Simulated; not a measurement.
Run report: SiNH7O, molecular dynamics (part 1 of 5)

System: SiNH7O.
Method: RHF/def2-SVP.

It belongs to a series of runs on one base structure; here: dynamics from the highest image of the converged band. Figures and captions count atoms from 1; the log counts them from 0 in places.

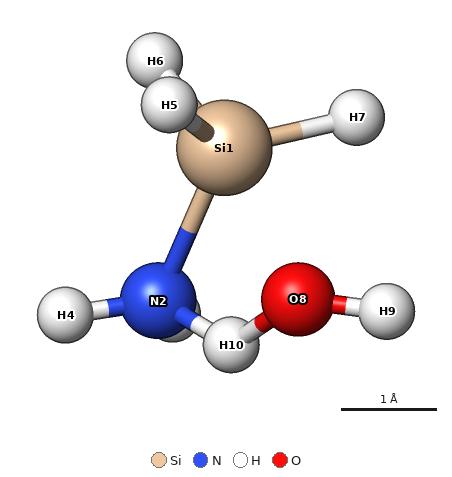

The structure as given in the input (ball-and-stick view, seen at a tilt; atoms are numbered from 1 in the order of the input). Bond lengths as drawn: H–N 1.01 to 1.20 Å, H–O 0.94 to 1.27 Å, H–Si 1.47 to 1.52 Å and N–Si 1.89 Å.

Input:
```yaml
crystal:
  periodic: [false, false, false]
  atoms:
    - { symbol: Si, position_ang: [0.085174, -0.089543, 0.12892] }
    - { symbol: "N", position_ang: [0.08893, -0.157841, 2.013295] }
    - { symbol: H, position_ang: [-0.817759, -0.093628, 2.445937] }
    - { symbol: H, position_ang: [0.696101, 0.512649, 2.45707] }
    - { symbol: H, position_ang: [1.364689, 0.279375, -0.502621] }
    - { symbol: H, position_ang: [-0.649215, 1.233345, 0.020993] }
    - { symbol: H, position_ang: [-0.908277, -0.958173, -0.543037] }
    - { symbol: O, position_ang: [1.00795, -1.814735, 0.757185] }
    - { symbol: H, position_ang: [0.735633, -2.666462, 0.452823] }
    - { symbol: H, position_ang: [0.569474, -1.234286, 1.792433] }
basis:
  gaussian: { orbitals: def2-SVP }
hamiltonian:
  xc: hf
md:
  timestep: 0.5
  n_steps: 200
  ensemble: nve
  temperature: 100.0
  initial_velocities: maxwell_boltzmann
  seed: 3331
```

Run on 1 thread of Arm Neoverse V2, 24 GiB of memory available, shared host.

Command:
```bash
dft run input.yaml --threads 1 --pin off --max-ram 2048MiB --backend cpu --events-out ev --progress --plain --runs-dir out
```

Output:
```
Engine: dft, aarch64-unknown-linux-gnu
Functional definition: HF
  exchange = exact_x
  correlation = 0
854 factors; integrals over basis functions are off by at most 3.8e-4 eV
mean field evaluation 1: about -11482.4369 eV, gradient 3.8e1 eV
mean field evaluation 2: about -11482.4693 eV, gradient 3.8e1 eV
mean field evaluation 4: about -11485.4228 eV, gradient 2.9e0 eV
mean field evaluation 8: about -11485.4546 eV, gradient 1.1e-4 eV
mean field -11485.45459935 eV, -422.0826714053 hartree, gradient 1.4e-5 eV, S^2 0.000000; 0 other end points of the search recorded, 0 dependent functions left out
the calculation of the forces begins
reference -11485.45459935 eV, -422.0826714053 hartree; 18, 18 occupied and 63, 63 virtual orbitals, 854 factors
md step     0: t =     0.00 fs  T =   100.0 K  F+E_penalty+E_count = -11485.45459935 eV  E_kin = 0.103408 eV  conserved = -11485.35119135 eV  (32 SCF iters)
these checks for a lower state are left out or cut short: starts, cluster_reference, orbital_swaps, neighbouring_geometries, increment
854 factors; integrals over basis functions are off by at most 3.8e-4 eV
mean field evaluation 16: about -11485.4475 eV, gradient 1.7e-3 eV
mean field -11485.44749046 eV, -422.0824101586 hartree, gradient 1.6e-5 eV, S^2 0.000000; 0 other end points of the search recorded, 0 dependent functions left out
the calculation of the forces begins
reference -11485.44749046 eV, -422.0824101586 hartree; 18, 18 occupied and 63, 63 virtual orbitals, 854 factors
md step     1: t =     0.50 fs  T =    93.3 K  F+E_penalty+E_count = -11485.44749046 eV  E_kin = 0.096491 eV  conserved = -11485.35099905 eV  (33 SCF iters)
[... from here on the SCF iterations and repeated set-up lines of each step are left out, up to the last step ...]
md step     2: t =     1.00 fs  T =    76.9 K  F+E_penalty+E_count = -11485.42991307 eV  E_kin = 0.079563 eV  conserved = -11485.35035035 eV  (33 SCF iters)
md step     3: t =     1.50 fs  T =    60.3 K  F+E_penalty+E_count = -11485.41198661 eV  E_kin = 0.062338 eV  conserved = -11485.34964906 eV  (25 SCF iters)
md step     4: t =     2.00 fs  T =    53.2 K  F+E_penalty+E_count = -11485.40438419 eV  E_kin = 0.054963 eV  conserved = -11485.34942089 eV  (24 SCF iters)
md step     5: t =     2.50 fs  T =    58.7 K  F+E_penalty+E_count = -11485.41056706 eV  E_kin = 0.060734 eV  conserved = -11485.34983298 eV  (25 SCF iters)
md step     6: t =     3.00 fs  T =    71.4 K  F+E_penalty+E_count = -11485.42433628 eV  E_kin = 0.073803 eV  conserved = -11485.35053325 eV  (25 SCF iters)
md step     7: t =     3.50 fs  T =    81.2 K  F+E_penalty+E_count = -11485.43495400 eV  E_kin = 0.083941 eV  conserved = -11485.35101324 eV  (33 SCF iters)
md step     8: t =     4.00 fs  T =    81.0 K  F+E_penalty+E_count = -11485.43476001 eV  E_kin = 0.083736 eV  conserved = -11485.35102375 eV  (33 SCF iters)
md step     9: t =     4.50 fs  T =    70.2 K  F+E_penalty+E_count = -11485.42319284 eV  E_kin = 0.072547 eV  conserved = -11485.35064624 eV  (33 SCF iters)
md step    10: t =     5.00 fs  T =    53.9 K  F+E_penalty+E_count = -11485.40581652 eV  E_kin = 0.055691 eV  conserved = -11485.35012571 eV  (25 SCF iters)
md step    11: t =     5.50 fs  T =    39.6 K  F+E_penalty+E_count = -11485.39062199 eV  E_kin = 0.040915 eV  conserved = -11485.34970696 eV  (26 SCF iters)
md step    12: t =     6.00 fs  T =    33.4 K  F+E_penalty+E_count = -11485.38413223 eV  E_kin = 0.034574 eV  conserved = -11485.34955813 eV  (24 SCF iters)
md step    13: t =     6.50 fs  T =    37.6 K  F+E_penalty+E_count = -11485.38866743 eV  E_kin = 0.038925 eV  conserved = -11485.34974247 eV  (25 SCF iters)
md step    14: t =     7.00 fs  T =    49.4 K  F+E_penalty+E_count = -11485.40133210 eV  E_kin = 0.051132 eV  conserved = -11485.35019997 eV  (26 SCF iters)
md step    15: t =     7.50 fs  T =    62.2 K  F+E_penalty+E_count = -11485.41505115 eV  E_kin = 0.064317 eV  conserved = -11485.35073393 eV  (25 SCF iters)
md step    16: t =     8.00 fs  T =    68.4 K  F+E_penalty+E_count = -11485.42175517 eV  E_kin = 0.070705 eV  conserved = -11485.35105038 eV  (33 SCF iters)
md step    17: t =     8.50 fs  T =    63.9 K  F+E_penalty+E_count = -11485.41693466 eV  E_kin = 0.066030 eV  conserved = -11485.35090430 eV  (33 SCF iters)
md step    18: t =     9.00 fs  T =    51.1 K  F+E_penalty+E_count = -11485.40320056 eV  E_kin = 0.052875 eV  conserved = -11485.35032534 eV  (33 SCF iters)
md step    19: t =     9.50 fs  T =    38.5 K  F+E_penalty+E_count = -11485.38956426 eV  E_kin = 0.039857 eV  conserved = -11485.34970720 eV  (24 SCF iters)
md step    20: t =    10.00 fs  T =    34.7 K  F+E_penalty+E_count = -11485.38543734 eV  E_kin = 0.035911 eV  conserved = -11485.34952612 eV  (25 SCF iters)
md step    21: t =    10.50 fs  T =    42.3 K  F+E_penalty+E_count = -11485.39362078 eV  E_kin = 0.043731 eV  conserved = -11485.34988985 eV  (25 SCF iters)
md step    22: t =    11.00 fs  T =    56.3 K  F+E_penalty+E_count = -11485.40868960 eV  E_kin = 0.058232 eV  conserved = -11485.35045795 eV  (33 SCF iters)
md step    23: t =    11.50 fs  T =    68.8 K  F+E_penalty+E_count = -11485.42191122 eV  E_kin = 0.071095 eV  conserved = -11485.35081620 eV  (33 SCF iters)
md step    24: t =    12.00 fs  T =    74.2 K  F+E_penalty+E_count = -11485.42749114 eV  E_kin = 0.076688 eV  conserved = -11485.35080305 eV  (33 SCF iters)
md step    25: t =    12.50 fs  T =    72.3 K  F+E_penalty+E_count = -11485.42528736 eV  E_kin = 0.074777 eV  conserved = -11485.35051067 eV  (33 SCF iters)
md step    26: t =    13.00 fs  T =    67.2 K  F+E_penalty+E_count = -11485.41963253 eV  E_kin = 0.069504 eV  conserved = -11485.35012875 eV  (33 SCF iters)
md step    27: t =    13.50 fs  T =    64.4 K  F+E_penalty+E_count = -11485.41643720 eV  E_kin = 0.066606 eV  conserved = -11485.34983136 eV  (26 SCF iters)
md step    28: t =    14.00 fs  T =    68.3 K  F+E_penalty+E_count = -11485.42037991 eV  E_kin = 0.070642 eV  conserved = -11485.34973788 eV  (26 SCF iters)
md step    29: t =    14.50 fs  T =    80.3 K  F+E_penalty+E_count = -11485.43294566 eV  E_kin = 0.083047 eV  conserved = -11485.34989896 eV  (25 SCF iters)
md step    30: t =    15.00 fs  T =    98.0 K  F+E_penalty+E_count = -11485.45164459 eV  E_kin = 0.101376 eV  conserved = -11485.35026906 eV  (33 SCF iters)
md step    31: t =    15.50 fs  T =   116.2 K  F+E_penalty+E_count = -11485.47081795 eV  E_kin = 0.120134 eV  conserved = -11485.35068382 eV  (32 SCF iters)
md step    32: t =    16.00 fs  T =   129.0 K  F+E_penalty+E_count = -11485.48429634 eV  E_kin = 0.133404 eV  conserved = -11485.35089232 eV  (33 SCF iters)
md step    33: t =    16.50 fs  T =   134.0 K  F+E_penalty+E_count = -11485.48922846 eV  E_kin = 0.138521 eV  conserved = -11485.35070779 eV  (33 SCF iters)
md step    34: t =    17.00 fs  T =   133.9 K  F+E_penalty+E_count = -11485.48871215 eV  E_kin = 0.138494 eV  conserved = -11485.35021814 eV  (32 SCF iters)
md step    35: t =    17.50 fs  T =   135.8 K  F+E_penalty+E_count = -11485.49025045 eV  E_kin = 0.140439 eV  conserved = -11485.34981144 eV  (32 SCF iters)
md step    36: t =    18.00 fs  T =   145.2 K  F+E_penalty+E_count = -11485.49996484 eV  E_kin = 0.150121 eV  conserved = -11485.34984341 eV  (33 SCF iters)
md step    37: t =    18.50 fs  T =   161.7 K  F+E_penalty+E_count = -11485.51744338 eV  E_kin = 0.167180 eV  conserved = -11485.35026319 eV  (33 SCF iters)
md step    38: t =    19.00 fs  T =   179.6 K  F+E_penalty+E_count = -11485.53644133 eV  E_kin = 0.185752 eV  conserved = -11485.35068938 eV  (33 SCF iters)
md step    39: t =    19.50 fs  T =   193.0 K  F+E_penalty+E_count = -11485.55040631 eV  E_kin = 0.199589 eV  conserved = -11485.35081733 eV  (33 SCF iters)
md step    40: t =    20.00 fs  T =   199.7 K  F+E_penalty+E_count = -11485.55712184 eV  E_kin = 0.206488 eV  conserved = -11485.35063389 eV  (33 SCF iters)
md step    41: t =    20.50 fs  T =   202.0 K  F+E_penalty+E_count = -11485.55917114 eV  E_kin = 0.208862 eV  conserved = -11485.35030907 eV  (33 SCF iters)
md step    42: t =    21.00 fs  T =   204.5 K  F+E_penalty+E_count = -11485.56150362 eV  E_kin = 0.211486 eV  conserved = -11485.35001748 eV  (33 SCF iters)
md step    43: t =    21.50 fs  T =   211.6 K  F+E_penalty+E_count = -11485.56869860 eV  E_kin = 0.218835 eV  conserved = -11485.34986357 eV  (33 SCF iters)
md step    44: t =    22.00 fs  T =   225.6 K  F+E_penalty+E_count = -11485.58320403 eV  E_kin = 0.233314 eV  conserved = -11485.34988976 eV  (33 SCF iters)
md step    45: t =    22.50 fs  T =   246.1 K  F+E_penalty+E_count = -11485.60458772 eV  E_kin = 0.254497 eV  conserved = -11485.35009112 eV  (33 SCF iters)
md step    46: t =    23.00 fs  T =   270.0 K  F+E_penalty+E_count = -11485.62964671 eV  E_kin = 0.279245 eV  conserved = -11485.35040182 eV  (34 SCF iters)
md step    47: t =    23.50 fs  T =   292.9 K  F+E_penalty+E_count = -11485.65354887 eV  E_kin = 0.302874 eV  conserved = -11485.35067451 eV  (33 SCF iters)
md step    48: t =    24.00 fs  T =   310.9 K  F+E_penalty+E_count = -11485.67220204 eV  E_kin = 0.321488 eV  conserved = -11485.35071430 eV  (33 SCF iters)
md step    49: t =    24.50 fs  T =   323.7 K  F+E_penalty+E_count = -11485.68518246 eV  E_kin = 0.334765 eV  conserved = -11485.35041788 eV  (33 SCF iters)
md step    50: t =    25.00 fs  T =   335.7 K  F+E_penalty+E_count = -11485.69708378 eV  E_kin = 0.347138 eV  conserved = -11485.34994581 eV  (32 SCF iters)
md step    51: t =    25.50 fs  T =   353.2 K  F+E_penalty+E_count = -11485.71493561 eV  E_kin = 0.365248 eV  conserved = -11485.34968799 eV  (33 SCF iters)
md step    52: t =    26.00 fs  T =   379.6 K  F+E_penalty+E_count = -11485.74247964 eV  E_kin = 0.392569 eV  conserved = -11485.34991078 eV  (33 SCF iters)
md step    53: t =    26.50 fs  T =   411.9 K  F+E_penalty+E_count = -11485.77639620 eV  E_kin = 0.425947 eV  conserved = -11485.35044877 eV  (32 SCF iters)
md step    54: t =    27.00 fs  T =   442.8 K  F+E_penalty+E_count = -11485.80871530 eV  E_kin = 0.457848 eV  conserved = -11485.35086684 eV  (32 SCF iters)
md step    55: t =    27.50 fs  T =   466.4 K  F+E_penalty+E_count = -11485.83314611 eV  E_kin = 0.482261 eV  conserved = -11485.35088551 eV  (33 SCF iters)
md step    56: t =    28.00 fs  T =   482.3 K  F+E_penalty+E_count = -11485.84931942 eV  E_kin = 0.498757 eV  conserved = -11485.35056272 eV  (32 SCF iters)
md step    57: t =    28.50 fs  T =   495.1 K  F+E_penalty+E_count = -11485.86212271 eV  E_kin = 0.511975 eV  conserved = -11485.35014768 eV  (33 SCF iters)
md step    58: t =    29.00 fs  T =   510.8 K  F+E_penalty+E_count = -11485.87802246 eV  E_kin = 0.528156 eV  conserved = -11485.34986601 eV  (33 SCF iters)
md step    59: t =    29.50 fs  T =   533.5 K  F+E_penalty+E_count = -11485.90153199 eV  E_kin = 0.551712 eV  conserved = -11485.34982038 eV  (33 SCF iters)
md step    60: t =    30.00 fs  T =   564.2 K  F+E_penalty+E_count = -11485.93346953 eV  E_kin = 0.583467 eV  conserved = -11485.35000286 eV  (33 SCF iters)
md step    61: t =    30.50 fs  T =   600.2 K  F+E_penalty+E_count = -11485.97098456 eV  E_kin = 0.620646 eV  conserved = -11485.35033842 eV  (33 SCF iters)
md step    62: t =    31.00 fs  T =   636.4 K  F+E_penalty+E_count = -11486.00875847 eV  E_kin = 0.658053 eV  conserved = -11485.35070503 eV  (33 SCF iters)
md step    63: t =    31.50 fs  T =   667.4 K  F+E_penalty+E_count = -11486.04103300 eV  E_kin = 0.690097 eV  conserved = -11485.35093605 eV  (33 SCF iters)
md step    64: t =    32.00 fs  T =   689.9 K  F+E_penalty+E_count = -11486.06429614 eV  E_kin = 0.713435 eV  conserved = -11485.35086092 eV  (34 SCF iters)
md step    65: t =    32.50 fs  T =   705.4 K  F+E_penalty+E_count = -11486.07983576 eV  E_kin = 0.729399 eV  conserved = -11485.35043648 eV  (32 SCF iters)
md step    66: t =    33.00 fs  T =   719.8 K  F+E_penalty+E_count = -11486.09417537 eV  E_kin = 0.744286 eV  conserved = -11485.34988898 eV  (30 SCF iters)
md step    67: t =    33.50 fs  T =   740.6 K  F+E_penalty+E_count = -11486.11550452 eV  E_kin = 0.765863 eV  conserved = -11485.34964172 eV  (30 SCF iters)
md step    68: t =    34.00 fs  T =   771.2 K  F+E_penalty+E_count = -11486.14744084 eV  E_kin = 0.797492 eV  conserved = -11485.34994897 eV  (31 SCF iters)
md step    69: t =    34.50 fs  T =   807.3 K  F+E_penalty+E_count = -11486.18541547 eV  E_kin = 0.834808 eV  conserved = -11485.35060711 eV  (31 SCF iters)
md step    70: t =    35.00 fs  T =   839.9 K  F+E_penalty+E_count = -11486.21965899 eV  E_kin = 0.868522 eV  conserved = -11485.35113742 eV  (31 SCF iters)
md step    71: t =    35.50 fs  T =   861.6 K  F+E_penalty+E_count = -11486.24222364 eV  E_kin = 0.891007 eV  conserved = -11485.35121701 eV  (31 SCF iters)
md step    72: t =    36.00 fs  T =   871.3 K  F+E_penalty+E_count = -11486.25190230 eV  E_kin = 0.901027 eV  conserved = -11485.35087542 eV  (31 SCF iters)
md step    73: t =    36.50 fs  T =   873.8 K  F+E_penalty+E_count = -11486.25397306 eV  E_kin = 0.903597 eV  conserved = -11485.35037619 eV  (32 SCF iters)
md step    74: t =    37.00 fs  T =   876.4 K  F+E_penalty+E_count = -11486.25627891 eV  E_kin = 0.906272 eV  conserved = -11485.35000673 eV  (31 SCF iters)
md step    75: t =    37.50 fs  T =   884.7 K  F+E_penalty+E_count = -11486.26475883 eV  E_kin = 0.914817 eV  conserved = -11485.34994147 eV  (32 SCF iters)
md step    76: t =    38.00 fs  T =   899.8 K  F+E_penalty+E_count = -11486.28063205 eV  E_kin = 0.930429 eV  conserved = -11485.35020306 eV  (32 SCF iters)
md step    77: t =    38.50 fs  T =   918.0 K  F+E_penalty+E_count = -11486.29996027 eV  E_kin = 0.949272 eV  conserved = -11485.35068786 eV  (32 SCF iters)
md step    78: t =    39.00 fs  T =   932.3 K  F+E_penalty+E_count = -11486.31527555 eV  E_kin = 0.964067 eV  conserved = -11485.35120869 eV  (32 SCF iters)
md step    79: t =    39.50 fs  T =   935.2 K  F+E_penalty+E_count = -11486.31858976 eV  E_kin = 0.967051 eV  conserved = -11485.35153871 eV  (32 SCF iters)
md step    80: t =    40.00 fs  T =   922.1 K  F+E_penalty+E_count = -11486.30501464 eV  E_kin = 0.953537 eV  conserved = -11485.35147791 eV  (31 SCF iters)
md step    81: t =    40.50 fs  T =   894.3 K  F+E_penalty+E_count = -11486.27579095 eV  E_kin = 0.924804 eV  conserved = -11485.35098734 eV  (31 SCF iters)
md step    82: t =    41.00 fs  T =   859.1 K  F+E_penalty+E_count = -11486.23865237 eV  E_kin = 0.888328 eV  conserved = -11485.35032401 eV  (31 SCF iters)
md step    83: t =    41.50 fs  T =   825.7 K  F+E_penalty+E_count = -11486.20375099 eV  E_kin = 0.853795 eV  conserved = -11485.34995624 eV  (31 SCF iters)
md step    84: t =    42.00 fs  T =   799.3 K  F+E_penalty+E_count = -11486.17669117 eV  E_kin = 0.826511 eV  conserved = -11485.35018008 eV  (31 SCF iters)
md step    85: t =    42.50 fs  T =   777.0 K  F+E_penalty+E_count = -11486.15425111 eV  E_kin = 0.803440 eV  conserved = -11485.35081081 eV  (30 SCF iters)
md step    86: t =    43.00 fs  T =   750.2 K  F+E_penalty+E_count = -11486.12708975 eV  E_kin = 0.775737 eV  conserved = -11485.35135234 eV  (32 SCF iters)
md step    87: t =    43.50 fs  T =   711.4 K  F+E_penalty+E_count = -11486.08705824 eV  E_kin = 0.735623 eV  conserved = -11485.35143565 eV  (30 SCF iters)
md step    88: t =    44.00 fs  T =   659.4 K  F+E_penalty+E_count = -11486.03286342 eV  E_kin = 0.681830 eV  conserved = -11485.35103386 eV  (30 SCF iters)
md step    89: t =    44.50 fs  T =   599.9 K  F+E_penalty+E_count = -11485.97069116 eV  E_kin = 0.620319 eV  conserved = -11485.35037196 eV  (31 SCF iters)
md step    90: t =    45.00 fs  T =   542.6 K  F+E_penalty+E_count = -11485.91086677 eV  E_kin = 0.561121 eV  conserved = -11485.34974596 eV  (31 SCF iters)
md step    91: t =    45.50 fs  T =   496.9 K  F+E_penalty+E_count = -11485.86324160 eV  E_kin = 0.513848 eV  conserved = -11485.34939375 eV  (31 SCF iters)
md step    92: t =    46.00 fs  T =   468.0 K  F+E_penalty+E_count = -11485.83338131 eV  E_kin = 0.483949 eV  conserved = -11485.34943248 eV  (31 SCF iters)
md step    93: t =    46.50 fs  T =   455.4 K  F+E_penalty+E_count = -11485.82070747 eV  E_kin = 0.470884 eV  conserved = -11485.34982321 eV  (31 SCF iters)
md step    94: t =    47.00 fs  T =   453.3 K  F+E_penalty+E_count = -11485.81916349 eV  E_kin = 0.468793 eV  conserved = -11485.35037021 eV  (32 SCF iters)
md step    95: t =    47.50 fs  T =   454.1 K  F+E_penalty+E_count = -11485.82037351 eV  E_kin = 0.469604 eV  conserved = -11485.35076967 eV  (31 SCF iters)
md step    96: t =    48.00 fs  T =   452.3 K  F+E_penalty+E_count = -11485.81841291 eV  E_kin = 0.467676 eV  conserved = -11485.35073690 eV  (32 SCF iters)
md step    97: t =    48.50 fs  T =   448.6 K  F+E_penalty+E_count = -11485.81407836 eV  E_kin = 0.463864 eV  conserved = -11485.35021486 eV  (32 SCF iters)
md step    98: t =    49.00 fs  T =   450.6 K  F+E_penalty+E_count = -11485.81549401 eV  E_kin = 0.465965 eV  conserved = -11485.34952891 eV  (32 SCF iters)
md step    99: t =    49.50 fs  T =   467.9 K  F+E_penalty+E_count = -11485.83303097 eV  E_kin = 0.483809 eV  conserved = -11485.34922209 eV  (24 SCF iters)
md step   100: t =    50.00 fs  T =   504.5 K  F+E_penalty+E_count = -11485.87124710 eV  E_kin = 0.521671 eV  conserved = -11485.34957627 eV  (24 SCF iters)
md step   101: t =    50.50 fs  T =   555.5 K  F+E_penalty+E_count = -11485.92475241 eV  E_kin = 0.574417 eV  conserved = -11485.35033546 eV  (31 SCF iters)
md step   102: t =    51.00 fs  T =   610.1 K  F+E_penalty+E_count = -11485.98187836 eV  E_kin = 0.630890 eV  conserved = -11485.35098871 eV  (31 SCF iters)
md step   103: t =    51.50 fs  T =   658.6 K  F+E_penalty+E_count = -11486.03224426 eV  E_kin = 0.681020 eV  conserved = -11485.35122390 eV  (31 SCF iters)
md step   104: t =    52.00 fs  T =   696.9 K  F+E_penalty+E_count = -11486.07169001 eV  E_kin = 0.720630 eV  conserved = -11485.35105970 eV  (32 SCF iters)
md step   105: t =    52.50 fs  T =   726.8 K  F+E_penalty+E_count = -11486.10230598 eV  E_kin = 0.751612 eV  conserved = -11485.35069348 eV  (31 SCF iters)
md step   106: t =    53.00 fs  T =   753.5 K  F+E_penalty+E_count = -11486.12951739 eV  E_kin = 0.779179 eV  conserved = -11485.35033839 eV  (32 SCF iters)
md step   107: t =    53.50 fs  T =   781.9 K  F+E_penalty+E_count = -11486.15870537 eV  E_kin = 0.808551 eV  conserved = -11485.35015461 eV  (33 SCF iters)
md step   108: t =    54.00 fs  T =   814.6 K  F+E_penalty+E_count = -11486.19256810 eV  E_kin = 0.842331 eV  conserved = -11485.35023721 eV  (31 SCF iters)
md step   109: t =    54.50 fs  T =   850.0 K  F+E_penalty+E_count = -11486.22959704 eV  E_kin = 0.879006 eV  conserved = -11485.35059152 eV  (32 SCF iters)
md step   110: t =    55.00 fs  T =   882.9 K  F+E_penalty+E_count = -11486.26410864 eV  E_kin = 0.913021 eV  conserved = -11485.35108803 eV  (32 SCF iters)
md step   111: t =    55.50 fs  T =   906.1 K  F+E_penalty+E_count = -11486.28840685 eV  E_kin = 0.936943 eV  conserved = -11485.35146351 eV  (31 SCF iters)
```

Run time: the run behind this (10 atoms in its input) took 2.8 min of wall time on one thread of Arm Neoverse V2. The machine was shared, so the time is rough. The program was a development build.
